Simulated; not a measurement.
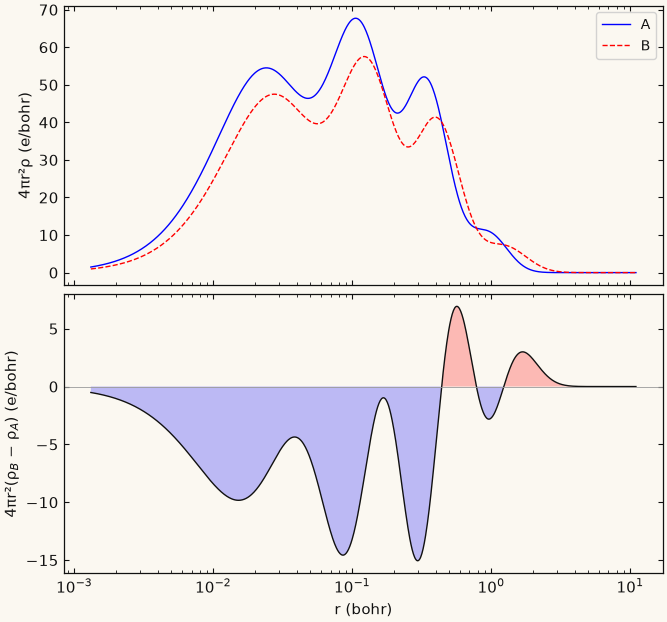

Two nuclei with the same 36 electrons, [Kr], were computed: Sr²⁺; Tc⁷⁺. Theory: scalar-relativistic Kohn-Sham, LDA (Slater exchange, Perdew-Wang correlation), spin-unpolarised, spherical densities, finite nucleus (computed with the in-house radial solver).

The plot shows both radial densities and the radial density of run B less that of run A; on the logarithmic r axis, areas aren't charges.

Q: Assign A and B and describe the change of the density.

Answer: A is Tc⁷⁺; B is Sr²⁺. B holds 4.5 electrons more than A where the difference is positive (most at r = 0.57 bohr) and 4.5 electrons fewer where it is negative (most at r = 0.30 bohr), with no net change. The larger nuclear charge draws every shell in.

Time and hardware: of two timed runs behind this, the shorter needed 1.5 s of wall time and the longer 1.6 s, on one thread (processor not recorded).
